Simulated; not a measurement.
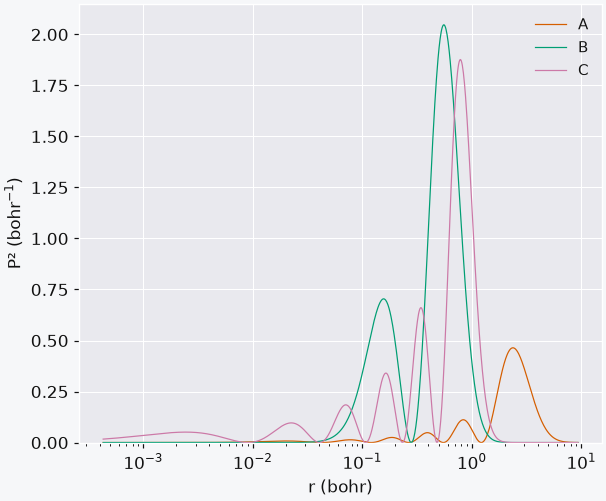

System: a free Ts atom, configuration [Rn] 5f14 6d10 7s2 7p5. Computed with the in-house radial solver: scalar-relativistic Kohn-Sham, r2SCAN, spin-unpolarised, spherical densities, finite nucleus.

```
Z 117
configuration [Rn] 5f14 6d10 7s2 7p5
relativity scalar-relativistic
functional r2scan,r2scan
spin unpolarised
nucleus finite rms 6.1289 fm
c 137.035999084
```

The run was one of a batch (task.json lists them), launched with:
```bash
python run_ks.py task.json out
```

The plot shows the radial probability densities P² of 5f, 7p and 6s.

Question: Which curve belongs to which orbital?

Answer: A is 7p; B is 5f; C is 6s. 5f: outer maximum at 0.555 bohr, ⟨r⟩ = 0.625 bohr, 1 node, eigenvalue −142.2 eV; 6s: outer maximum at 0.785 bohr, ⟨r⟩ = 0.824 bohr, 5 nodes, eigenvalue −208.7 eV; 7p: outer maximum at 2.37 bohr, ⟨r⟩ = 2.84 bohr, 5 nodes, eigenvalue −6.39 eV.

Timing: the run behind this took 0.17 s of wall time on one thread (processor not recorded).
